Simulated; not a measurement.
Single-point calculation, with input and output: PdPt₂S₆

PdPt₂S₆ (9 atoms in the cell), computed with DFT PBE, scalar-relativistic, plane waves, PAW, no spin polarisation.

The structure was made by a generator, so it may or may not be a known phase.

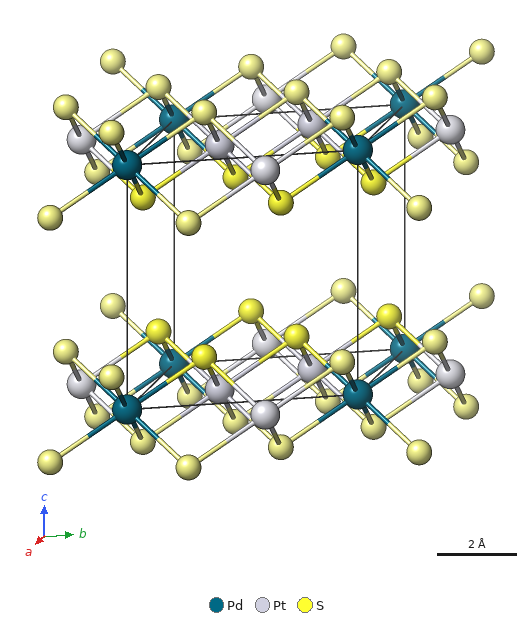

Fig. 1: The structure as given in the input (ball-and-stick view of the cell of the calculation, seen slightly off an axis; neighbours outside the cell are drawn fainter). An atom can appear more than once, as a periodic image. Near neighbours in the periodic cell (some may lie outside the picture): Pd has 6 S at 2.40 Å; Pt has 6 S at 2.40 Å; S has 1 Pd at 2.40 Å and 2 Pt at 2.40 Å.

### The input
```yaml
crystal:
  lattice:
    - [6.1846191769, 0.0, 0.0]
    - [-3.0923095885, 5.3560373199, 0.0]
    - [0.0, 0.0, 6.3169112]
  atoms:
    - { symbol: Pd, position: [0.0, 0.0, 0.0] }
    - { symbol: Pt, position: [0.6666666667, 0.3333333333, 0.0] }
    - { symbol: Pt, position: [0.3333333333, 0.6666666667, 0.0] }
    - { symbol: S, position: [0.0, 0.333765, 0.1949] }
    - { symbol: S, position: [0.666235, 0.666235, 0.1949] }
    - { symbol: S, position: [0.333765, 0.0, 0.1949] }
    - { symbol: S, position: [0.333765, 0.333765, 0.8051] }
    - { symbol: S, position: [0.0, 0.666235, 0.8051] }
    - { symbol: S, position: [0.666235, 0.0, 0.8051] }
basis:
  ecutwfc: 420
kpoints:
  mp_grid: { grid: [6, 6, 4] }
hamiltonian:
  xc: pbe
scf:
  occupations: { method: gaussian, width: 0.02 }
output:
  forces: false
  stress: false
  eigenvalues: true
  eigenstates:
    kpoints:
      - [0.0, 0.5, 0.0]
      - [0.019686254, 0.490156873, 0.0]
      - [-0.019686254, 0.509843127, 0.0]
      - [0.0, 0.517048796, 0.0]
      - [0.0, 0.482951204, 0.0]
      - [0.0, 0.5, 0.020107353]
      - [0.0, 0.5, -0.020107353]
      - [0.013920284, 0.505095178, 0.0]
      - [-0.013920284, 0.494904822, 0.0]
      - [0.013920284, 0.493039858, 0.014218046]
      - [-0.013920284, 0.506960142, -0.014218046]
      - [0.0, 0.512055319, 0.014218046]
      - [0.0, 0.487944681, -0.014218046]
      - [0.011365864, 0.504160195, 0.011608986]
      - [-0.011365864, 0.495839805, -0.011608986]
      - [0.25, 0.255208, -0.317708]
      - [0.269686254, 0.245364873, -0.317708]
      - [0.230313746, 0.265051127, -0.317708]
      - [0.25, 0.272256796, -0.317708]
      - [0.25, 0.238159204, -0.317708]
      - [0.25, 0.255208, -0.297600647]
      - [0.25, 0.255208, -0.337815353]
      - [0.263920284, 0.260303178, -0.317708]
      - [0.236079716, 0.250112822, -0.317708]
      - [0.263920284, 0.248247858, -0.303489954]
      - [0.236079716, 0.262168142, -0.331926046]
      - [0.25, 0.267263319, -0.303489954]
      - [0.25, 0.243152681, -0.331926046]
      - [0.261365864, 0.259368195, -0.306099014]
      - [0.238634136, 0.251047805, -0.329316986]
    e_range: [-2.593219, 2.593219]
checkpoint:
  read: start.run
  write: ck
  compress: false
  write_wavefunctions: false
  write_every: 100000
```

Command:
```bash
dft run input.yaml --threads 4 --pin off --max-ram 8192MiB --backend cpu --events-out ev --progress --plain --runs-dir out
```

### Log
```
Warning: checkpoint.read: basis.xc_grid differs: saved 2, current 1 (points along each axis for each point of the dense box; where the key is left out runs that use forces, runs that use the stress, dielectric runs by a finite field, finite-displacement phonons, runs of phonons.displacement_patterns under a GGA or a meta-GGA, phonons by method: dfpt, dielectric runs by the response, runs on support functions, runs on PAW files under a meta-GGA or a hybrid on one, runs at kind: all_electron or under a hybrid on a GGA, runs under a text's formulas of a gradient, and runs on PAW files that evaluate rPW86 or Becke's exchange or LYP's correlation can take a finer level, which can go by the root key accuracy; a number is taken as typed: the saved number, typed, holds this deck to the state's level, where the deck is accepted there); the SCF iterates at this deck's level from the saved density; a trajectory continued from that state goes on on another energy surface; basis.xc_grid: 2, typed and accepted, keeps it on the saved one
Engine: dft, x86_64-unknown-linux-gnu
Pseudopotentials: kind: paw
Pseudopotential: Pd, paw, valence charge 18, recommended cutoff 420 eV (normal), Pd.paw
Pseudopotential: Pt, paw, valence charge 18, recommended cutoff 420 eV (normal), Pt.paw
Pseudopotential: S, paw, valence charge 6, recommended cutoff 420 eV (normal), S.paw
Functional definition: PBE
  parameter kappa = 0.804
  parameter beta = 0.06672455060314922
  exchange = pbe_x(kappa = kappa, mu = beta*pi^2/3)
  correlation = pbe_c(beta = beta)
Crystal: 9 atoms, lattice volume = 209.248 Å³
Basis set: ecut = 420 eV, 4131 PW (Γ)
Bands: 54, of which v1, the nominal top of the filled ones, is band 45 counted from 1 (44 counted from 0)
Symmetry: 12 space group operations
Space group: P-31m (ITA 162), of the structure as read, at distance tolerance 5.9e-5 Å
k-points: 24 of 144
Non-local potential: Pd, projectors of the file, l = 0: 2, l = 1: 2, l = 2: 2, l = 3: 1
Non-local potential: Pt, projectors of the file, l = 0: 3, l = 1: 2, l = 2: 2, l = 3: 1
Non-local potential: S, projectors of the file, l = 0: 2, l = 1: 2, l = 2: 2
PAW form: soft (Blöchl's): semilocal exchange-correlation on the pseudo side does not see the compensation charge
PAW one-centre angular grid: Pd, 590 points (default); XC on 64 Gauss nodes
PAW one-centre angular grid: Pt, 590 points (default); XC on 64 Gauss nodes
PAW one-centre angular grid: S, 110 points (default); XC on 64 Gauss nodes
Initial density: read from a saved state, or passed on in memory by an earlier SCF of this step, an earlier step, the calling program or the single point that the run made first
Initial wavefunctions: pseudopotential atomic-orbital guess
Functional: x = pbe(κ = 0.804, μ = 0.2195149727645171), c = pbe(β = 0.06672455060314922)
iter 1 solved again at ethr=4.97e-7 eV; its pass at ethr=3.10e-3 eV (dr2=4.47e-4 eV) is discarded
SCF iter   1: F=—  HF=-37434.037975 eV  |F-HF|=—  |Δ(HF+E_count)|=         —  Δρ=4.92e-6  dr2=7.36e-8  ethr=4.97e-7  ⟨swp⟩=3.2  Hψ=8992  notcnv=0
eigensolver tolerance schedule: the retry pair's looser diagonalisation over-reported the residual by 6074.48 of it (diagonalisation noise at 37.11 of the residual, at the tolerance the schedule requests for it); recorded, not acted on — ethr = c·dr2/N_el stays at c = 1.0e-1
preconditioner: auto → Resta (q_TF=auto, 2.370 Å⁻¹)  ε∞=7.4  [insulator: Δε(μ)=1.166 eV  Ē_g=8.266 eV  σ=0.020 eV  W_gap=1.00  n_scr=58 (ndim 8)  ℏωp=20.9 eV  f_vac=0.196  D(μ)=0.00/eV (n_scr^D=0)  ε∞_Penn≈7.4]
SCF iter   2: F=—  HF=-37434.038057 eV  |F-HF|=—  |Δ(HF+E_count)|=   8.16e-5  Δρ=3.03e-6  dr2=4.15e-8  ethr=8.18e-11  ⟨swp⟩=7.1  Hψ=4709  notcnv=0
SCF iter   3: F=-37434.038057 eV  HF=-37434.038057 eV  |F-HF|=2.73e-8  |Δ(HF+E_count)|=   3.45e-8  Δρ=2.20e-6  dr2=2.14e-8  ethr=4.61e-11  ⟨swp⟩=1.0  Hψ=3141  notcnv=0
SCF 1 converged in 3 iterations: F = -37434.038057 eV  dr2 = 2.14e-8
  greatest PAW one-centre occupation: 1.000 electrons in one spin orbital (limit 2), on the Pt atom at site 2 (counted from 0), in its partial waves of l = 0
NSCF: frozen V_eff on 30 k-points
SCF converged after 3 iterations
Free energy (F): -37434.038057 eV
Harris-Foulkes:  -37434.038057 eV  (|F-HF|=2.73e-8)
Internal energy: -37434.038057 eV  (E = F + TS)
E sigma→0 (E₀):  -37434.038057 eV
Fermi energy:    7.117859 eV
--- Per-component energies (eV) ---
  E_band       = -1237.774411
  E_kinetic    = 2419.350226
  E_local      = -12837.512933  (includes V_loc(G=0)·N_el)
  E_nonlocal   = 782.424386
  E_hartree    = 5333.710508
  E_xc         = -1272.009341
  E_vxc        = -1338.070551  (∫ρ·V_xc dr)
  E_paw        = -26256.378907  (= ΣΔE_a)
  E_vpaw       = -931.388934  (= ΣTr[D̂ρ^β])
  E_aug_tail   = 0.000595  (compensation charges beyond the density's cutoff)
  E_ewald      = -5603.622592
  E_smearing   = -0.000000  (= −TS)
  E_closure    = -0.000000  (closes the sum)
  Σ components = -37434.038057   (vs F -37434.038057, Δ=0.00e0)
--- Band table (eV; the first three rows and the last of 24) ---
  k-point 0: bands = ["-92.2256", "-92.2253", "-78.6303", "-46.4623", "-46.4623", "-46.4530", "-46.4530", "-46.3426", "-46.3407", "-44.3564", "-44.3564", "-44.2502", "-7.5168", "-5.7233", "-5.7233", "-5.6630", "-5.6630", "-5.3617", "0.9286", "0.9286", "0.9677", "1.1068", "1.2685", "1.2685", "1.4025", "1.4025", "1.6575", "2.8852", "2.8852", "2.9134", "2.9134", "3.4443", "3.4443", "3.7750", "3.8391", "4.1441", "4.2938", "5.3802", "5.3922", "5.3922", "5.6751", "5.6751", "6.1231", "6.1231", "6.1481", "7.8315", "7.8315", "8.3350", "8.3350", "9.3236", "9.3236", "11.9264", "12.4430", "12.8231"]
  k-point 1: bands = ["-92.2256", "-92.2253", "-78.6303", "-46.4623", "-46.4623", "-46.4530", "-46.4530", "-46.3426", "-46.3407", "-44.3564", "-44.3564", "-44.2502", "-7.4998", "-5.7232", "-5.7232", "-5.6622", "-5.6622", "-5.4035", "0.9296", "0.9296", "0.9880", "1.2342", "1.2588", "1.2588", "1.3896", "1.3896", "1.6846", "2.8978", "2.8978", "2.9252", "2.9252", "3.4437", "3.4437", "3.7776", "3.8425", "4.0824", "4.2300", "5.3423", "5.3423", "5.3525", "5.6206", "5.6206", "5.9113", "6.1135", "6.1135", "7.9799", "7.9799", "8.4920", "8.4920", "9.3542", "9.3542", "12.2681", "12.6682", "13.1255"]
  k-point 2: bands = ["-92.2256", "-92.2253", "-78.6303", "-46.4623", "-46.4623", "-46.4530", "-46.4530", "-46.3426", "-46.3407", "-44.3564", "-44.3564", "-44.2502", "-7.4824", "-5.7230", "-5.7230", "-5.6615", "-5.6615", "-5.4453", "0.9307", "0.9307", "1.0088", "1.2491", "1.2491", "1.3690", "1.3771", "1.3771", "1.7144", "2.9103", "2.9103", "2.9369", "2.9369", "3.4432", "3.4432", "3.7810", "3.8483", "4.0187", "4.1654", "5.2914", "5.2950", "5.2950", "5.5708", "5.5708", "5.7132", "6.1041", "6.1041", "8.1283", "8.1283", "8.6560", "8.6560", "9.3870", "9.3870", "12.4285", "13.3601", "13.5118"]
  k-point 23: bands = ["-92.2254", "-92.2254", "-78.6303", "-46.4632", "-46.4576", "-46.4576", "-46.4521", "-46.3416", "-46.3416", "-44.3564", "-44.3564", "-44.2502", "-6.4886", "-6.4886", "-6.2984", "-5.6316", "-5.5672", "-5.5672", "0.8585", "0.8585", "0.9358", "1.2955", "1.4402", "1.4402", "1.7750", "1.7750", "1.8910", "2.4358", "2.4358", "2.5928", "3.3155", "3.3299", "3.3299", "4.1075", "4.1075", "4.5085", "5.0545", "5.1172", "5.1172", "5.4435", "5.4435", "5.4654", "6.0106", "6.0464", "6.0464", "7.8533", "7.8533", "8.2347", "8.9144", "8.9144", "9.1421", "12.1409", "12.1409", "12.9231"]
```

### Results in brief

```csv
quantity,value
outcome,converged
space group (tolerance 0.01 Å),P-31m (162)
electrons treated,90
free energy,−37434.0381 eV
Fermi energy,7.118 eV
gap on the k-point mesh,1.17 eV
hardware,"4 threads of Intel Xeon (Granite Rapids), 16 GiB of memory available, shared host"
wall time,3.3 s (CPU time 12 s)
peak memory,0.75 GiB
```

### Notes

Spin–orbit coupling is left out, which matters for Pt.
